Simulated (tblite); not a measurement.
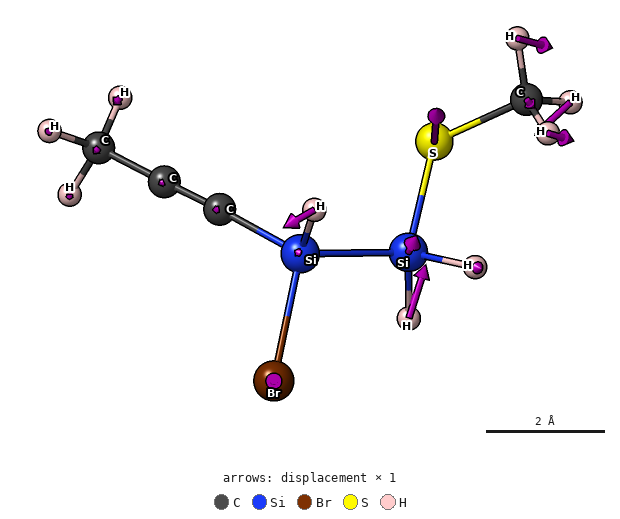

A relaxation of C₄H₉BrSSi₂. The starting structure is drawn; purple arrows show the displacements, at their true length. The two geometries are superimposed by the best rigid fit.

A ball-and-stick model, seen at a tilt.

Theory: GFN2-xTB geometry optimisation, gas phase in tblite. 

Question: What happened in the run?

Answer: The energy falls by 56.5 kJ/mol in 132 geometry steps. The largest move after the best rigid fit is that of the S atom, 1.34 Å. By element the largest moves are S 1.34 Å, H 0.98 Å, Si 0.49 Å, Br 0.41 Å, C 0.26 Å. Some distances before and after: Si–Si 2.201 → 2.300 Å, C–H 1.131 → 1.090 Å, C–H 1.114 → 1.086 Å, C–C 1.232 → 1.207 Å. Bond angles that change, for instance: Si–S–C 111.5° → 99.0°, Si–Si–H 109.2° → 118.6°, Si–Si–S 114.7° → 105.4°. Among other motions, groups turn about S–Si by about 60°, C–S by about 50°.

The GFN2-xTB geometry optimisation behind this (17 atoms in its input) took 1.5 s of wall time on one thread of Arm Neoverse V1, with a peak memory of 0.18 GiB. The host was shared with other jobs.
